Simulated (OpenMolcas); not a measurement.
# triplet CClO+, step by step

We compute the energy (UHF/STO-3G), then the energy (CASSCF(2,2)/STO-3G), then a single-point energy (CASPT2(2,2)/STO-3G), then the energy (SC-NEVPT2(2,2)/STO-3G), then the energy (MRCI(2,2)/STO-3G) of triplet CClO+. 

Program for the calculation: OpenMolcas 26.06.

2 further runs of the same task are left out: 1 for a known fault of the program, 1 set aside as unsound or not needed.

## Step 1: The structure to begin with

The species is CClO+ (3 atoms), meant as a triplet with charge +1. As SMILES of the parent species, `[O+]#CCl`. Geometry: relaxed at GFN2-xTB. That shape belongs to the parent species and isn't relaxed for this state.

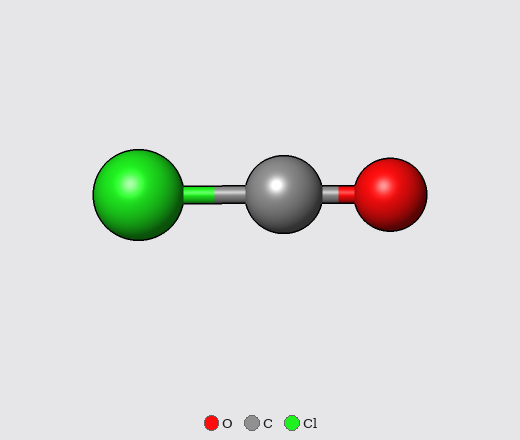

Viewed from a chosen angle; oxygen red, carbon grey, chlorine green.

## Step 2: A single-point energy at UHF/STO-3G (run 1)

step1.input

```
* CClO Hartree-Fock

&GATEWAY
  BasLib
  $CurrDir
  Coord
  3
  angstrom
  O       -0.677350       1.027910      -0.255880
  C       -0.074560       0.109500      -0.028570
  Cl       0.751910      -1.137410       0.284450
  Basis
  STO-3G
  Group
  NoSym

&SEWARD

&SCF
  UHF
  Charge
  1
  Spin
  3
  Scramble
  0.25
  PrOrbitals
  1 1
```

The basis set STO-3G is read from a file made from the Basis Set Exchange's data (not shown).

Run with:

```console
$ export MOLCAS_MEM=1860
$ pymolcas step1.input > step1.log
```

Output:

```text
--- Start Module: gateway ---
[...]
--- Stop Module: gateway /rc=_RC_ALL_IS_WELL_ ---
--- Start Module: seward ---
[...]
      Basis functions           19
--- Stop Module: seward /rc=_RC_ALL_IS_WELL_ ---
--- Start Module: scf ---
[...]
       Convergence after  28 Iterations
[...]
::    Total SCF energy                               -565.2331810645
[...]
      Total spin, S                                     1.0035038387
[...]
      Total electronic charge=   30.000000
      Total            charge=    1.000000
[...]
      Dipole Moment (debye):
      Origin of the operator (angstrom)=    0.2313   -0.3497    0.0875
                   X= -6.3945E-01               Y=  9.5711E-01               Z= -2.3898E-01           Total=  1.1756E+00
      Center of Charge (angstrom)
[...]
--- Stop Module: scf /rc=_RC_ALL_IS_WELL_ ---
[...]
```

Wall time 1.7 s (1 thread of Arm Neoverse V2, shared host); peak memory 0.37 GiB.

## Step 3: The energy at CASSCF(2,2)/STO-3G (run 2)

step2.input

```
>>> EXPORT MOLCAS_PRINT=2
&GATEWAY
BASLIB=$CurrDir
COORD
3
angstrom
O       -0.677350       1.027910      -0.255880
C       -0.074560       0.109500      -0.028570
Cl       0.751910      -1.137410       0.284450
BASIS=STO-3G
GROUP=NoSym
&SEWARD
&RASSCF
FILEORB=$CurrDir/step1.UnaOrb
SPIN=3
NACTEL=2 0 0
INACTIVE=14
RAS2=2
ORBLISTING=Nothing
```

The basis set STO-3G is read from a file made from the Basis Set Exchange's data (not shown).

Run with:

```console
$ export MOLCAS_MEM=1860
$ pymolcas step2.input > step2.log
```

Output:

```text
--- Start Module: gateway ---
[...]
--- Stop Module: gateway /rc=_RC_ALL_IS_WELL_ ---
--- Start Module: seward ---
[...]
      Basis functions           19
--- Stop Module: seward /rc=_RC_ALL_IS_WELL_ ---
--- Start Module: rasscf ---
[...]
      Number of active orbitals                  2
[...]
      Spin quantum number                      1.0
[...]
      Active orbitals                            2
[...]
      Number of CSFs                             1
[...]
      Number of root(s) required                 1
[...]
      Convergence after 11 iterations
[...]
      printout of CI-coefficients larger than  0.05 for root  1
      energy=    -565.230312
      conf/sym  11     Coeff  Weight
             1  uu   1.00000 1.00000
      Natural orbitals and occupation numbers for root  1
      sym 1:   1.000000   1.000000
      ************************************************************************************************************************
      *                                                    Final results                                                     *
[...]
::    RASSCF root number  1 Total energy:   -565.23031174
[...]
      Total electronic charge=   30.000000
      Total            charge=    1.000000
[...]
      Dipole Moment (debye):
      Origin of the operator (angstrom)=    0.2313   -0.3497    0.0875
                   X= -6.0687E-01               Y=  9.0766E-01               Z= -2.2615E-01           Total=  1.1150E+00
      Center of Charge (angstrom)
[...]
--- Stop Module: rasscf /rc=_RC_ALL_IS_WELL_ ---
[...]
```

It took 1.5 s on 1 thread of Arm Neoverse V2, shared host; peak memory 0.37 GiB.

## Step 4: A single-point energy at CASPT2(2,2)/STO-3G (run 3)

step3.input

```
&GATEWAY
  BASLIB = $CurrDir
  COORD
  3
  angstrom
  O       -0.677350       1.027910      -0.255880
  C       -0.074560       0.109500      -0.028570
  Cl       0.751910      -1.137410       0.284450
  BASIS = STO-3G
  GROUP = NoSym

&SEWARD

&RASSCF
  FILEORB = $CurrDir/step2.RasOrb
  SPIN = 3
  NACTEL = 2 0 0
  INACTIVE = 14
  RAS2 = 2
  ORBLISTING = Nothing

&CASPT2
  IMAGINARY = 0.1
  FROZEN = 7
```

The basis set STO-3G is read from a file made from the Basis Set Exchange's data (not shown).

Run with:

```console
$ export MOLCAS_MEM=1860
$ pymolcas step3.input > step3.log
```

Output:

```text
--- Start Module: gateway ---
[...]
--- Stop Module: gateway /rc=_RC_ALL_IS_WELL_ ---
[...]
      Basis functions           19
[...]
--- Start Module: rasscf ---
[...]
      Number of active orbitals                  2
[...]
      Spin quantum number                      1.0
[...]
      Active orbitals                            2
[...]
      Number of CSFs                             1
[...]
      Number of root(s) required                 1
[...]
      Convergence after  4 iterations
[...]
      printout of CI-coefficients larger than  0.05 for root  1
      energy=    -565.230312
      conf/sym  11     Coeff  Weight
             1  uu   1.00000 1.00000
      Natural orbitals and occupation numbers for root  1
      sym 1:   1.000000   1.000000
      ************************************************************************************************************************
      *                                                    Final results                                                     *
[...]
::    RASSCF root number  1 Total energy:   -565.23031174
[...]
      Total electronic charge=   30.000000
      Total            charge=    1.000000
[...]
      Dipole Moment (debye):
      Origin of the operator (angstrom)=    0.2313   -0.3497    0.0875
                   X= -6.0687E-01               Y=  9.0766E-01               Z= -2.2615E-01           Total=  1.1150E+00
      Center of Charge (angstrom)
[...]
--- Stop Module: rasscf /rc=_RC_ALL_IS_WELL_ ---
--- Start Module: caspt2 ---
[...]
 ###    WARNING: User changed nr of frozen orbitals.                         ###
 ###############################################################################
[...]
      E2 (Variational):          -0.0894333641
      Total energy:            -565.3197451073
[...]
      Reference weight:           0.95631
[...]
::    CASPT2 Root  1     Total energy:   -565.31974511
[...]
--- Stop Module: caspt2 /rc=_RC_ALL_IS_WELL_ ---
[...]
```

Wall time 1.5 s (1 thread of Arm Neoverse V2, shared host); peak memory 0.37 GiB.

## Step 5: A single-point energy at SC-NEVPT2(2,2)/STO-3G (run 4)

step4.input

```
&gateway
 baslib = $CurrDir
 coord
 3
 angstrom
 O       -0.677350       1.027910      -0.255880
 C       -0.074560       0.109500      -0.028570
 Cl       0.751910      -1.137410       0.284450
 basis = STO-3G
 group = NoSym

&seward

&rasscf
 fileorb = $CurrDir/step2.RasOrb
 spin = 3
 nactel = 2 0 0
 inactive = 14
 ras2 = 2
 orblisting = Nothing

&caspt2
 sc-nevpt2
 frozen = 7
```

The basis set STO-3G is read from a file made from the Basis Set Exchange's data (not shown).

Run with:

```console
$ export MOLCAS_MEM=1860
$ pymolcas step4.input > step4.log
```

Output:

```text
--- Start Module: gateway ---

                                              &GATEWAY

                       available to each process: 1.9 GB of memory, 1 thread

 Basis Set     1 Label: O.STO-3G
 Basis set is read from library:.
 basistype.tbl is not found

 Basis Set     2 Label: C.STO-3G
 Basis set is read from library:.
 basistype.tbl is not found

 Basis Set     3 Label: CL.STO-3G
 Basis set is read from library:.
 basistype.tbl is not found

++    Symmetry information:
      ---------------------

                    Character Table for C1

                             E
                    a        1  x, y, xy, Rz, z, xz, Ry, yz, Rx, I
--

++    Basis set information:
      ----------------------

      Basis set label: O.STO-3G.........

[... 190 lines left out ...]
                                         RASSCF iterations: Energy and convergence statistics
[... 19 lines left out ...]
      printout of CI-coefficients larger than  0.05 for root  1
[... 4 lines left out ...]
      Natural orbitals and occupation numbers for root  1
[... 10 lines left out ...]
      RASSCF energy for state  1                   -565.23031174
[... 13 lines left out ...]
      Von Neumann Entropy (Root   1) =  1.00000
[... 59 lines left out ...]
      Spin density orbitals for root   1 are written to the SPDORB.1 file
[... 74 lines left out ...]
 Compute H0 matrices for state    1
[... 4 lines left out ...]
********************************************************************************
  NEVPT2 EQUATION SOLUTION
--------------------------------------------------------------------------------
 ###############################################################################
 ###    Location: AixRd                                                      ###
 ###    File: LUCIEX                                                         ###
 ###    Premature abort while reading buffer from disk                       ###
 ###    End of file reached                                                  ###
 ###############################################################################

--- Stop Module: caspt2 /rc=-6 ---

.########################.
.# Non-zero return code #.
.########################.

    Timing: Wall=1.29 User=0.99 System=0.29
```

Wall time 1.5 s (1 thread of Arm Neoverse V2, shared host); peak memory 0.37 GiB.

The run ended with an error.

## Step 6: A single-point energy at MRCI(2,2)/STO-3G (run 5)

step5.input

```
* CClO MRCI
>>> EXPORT MOLCAS_PRINT=2

&GATEWAY
  BasLib
  $CurrDir
  Coord
  3
  angstrom
  O       -0.677350       1.027910      -0.255880
  C       -0.074560       0.109500      -0.028570
  Cl       0.751910      -1.137410       0.284450
  Basis
  STO-3G
  Group
  NoSym

&SEWARD

&RASSCF
  FileOrb
  $CurrDir/step2.RasOrb
  Spin
  3
  Nactel
  2 0 0
  Inactive
  14
  Ras2
  2
  OrbListing
  Nothing

&MOTRA
  LumOrb
  Frozen
  7

&GUGA
  Electrons
  16
  Spin
  3
  Inactive
  7
  Active
  2
  CIAll
  1

&MRCI
  SDCI
```

The basis set STO-3G is read from a file made from the Basis Set Exchange's data (not shown).

Run with:

```console
$ export MOLCAS_MEM=1860
$ pymolcas step5.input > step5.log
```

Output:

```text
--- Start Module: gateway ---
[...]
--- Stop Module: gateway /rc=_RC_ALL_IS_WELL_ ---
[...]
      Basis functions           19
[...]
      Number of active orbitals                  2
[...]
      Spin quantum number                      1.0
[...]
      Active orbitals                            2
[...]
      Number of CSFs                             1
[...]
      Number of root(s) required                 1
[...]
      Convergence after  4 iterations
[...]
      printout of CI-coefficients larger than  0.05 for root  1
      energy=    -565.230312
      conf/sym  11     Coeff  Weight
             1  uu   1.00000 1.00000
      Natural orbitals and occupation numbers for root  1
      sym 1:   1.000000   1.000000
      ************************************************************************************************************************
      *                                                    Final results                                                     *
[...]
::    RASSCF root number  1 Total energy:   -565.23031174
[...]
      Dipole Moment (debye):
      Origin of the operator (angstrom)=    0.2313   -0.3497    0.0875
                   X= -6.0687E-01               Y=  9.0766E-01               Z= -2.2615E-01           Total=  1.1150E+00
      Center of Charge (angstrom)
[...]
      *** WARNING: Default frozen orbitals is overwritten by user input.
      *** Default values:   7
[...]
--- Start Module: guga ---
[...]
--- Stop Module: guga /rc=_RC_ALL_IS_WELL_ ---
--- Start Module: mrci ---
[...]
       (But an ACPF correction will be computed)
       USE THE DEFAULT ACPF G-VALUE GFAC=  0.12500000000000000
[...]
                      CI ENERGY:  -565.34320365
[...]
                ACPF CORRECTION:    -0.01474875
[...]
      Total electronic charge=   30.000000
      Total            charge=    1.000000
[...]
     ACPF CORRECTION:     -0.01474875
[...]
  CI State   1     Total energy:   -565.34320365     QDav:     -0.01717629     QACPF:     -0.01474875
[...]
--- Stop Module: mrci /rc=_RC_ALL_IS_WELL_ ---
[...]
```

Wall time 1.6 s (1 thread of Arm Neoverse V2, shared host); peak memory 0.37 GiB.

## Step 7: Outcome

| quantity | value |
| --- | --- |
| run 1, UHF/STO-3G: total energy | -565.23318 Eh |
| run 1, UHF/STO-3G: HOMO energy (highest over α and β) | -16.91 eV |
| run 1, UHF/STO-3G: LUMO energy (lowest over α and β) | -9.76 eV |
| run 1, UHF/STO-3G: ⟨S²⟩ | 2.011 |
| run 2, CASSCF(2,2)/STO-3G: total energy | -565.23031 Eh |
| run 3, CASPT2(2,2)/STO-3G: total energy | -565.31975 Eh |
| run 5, MRCI(2,2)/STO-3G: total energy | -565.34320 Eh |
| run 4, SC-NEVPT2(2,2)/STO-3G | no result (crashed) |

In words: Mulliken charges (run 1, UHF/STO-3G) run from +0.17 on O1 to +0.47 on Cl3. Mulliken charges (run 3, CASPT2(2,2)/STO-3G) of the CASSCF density run from +0.17 on O1 to +0.48 on Cl3. 1 of the 5 runs did not end normally.
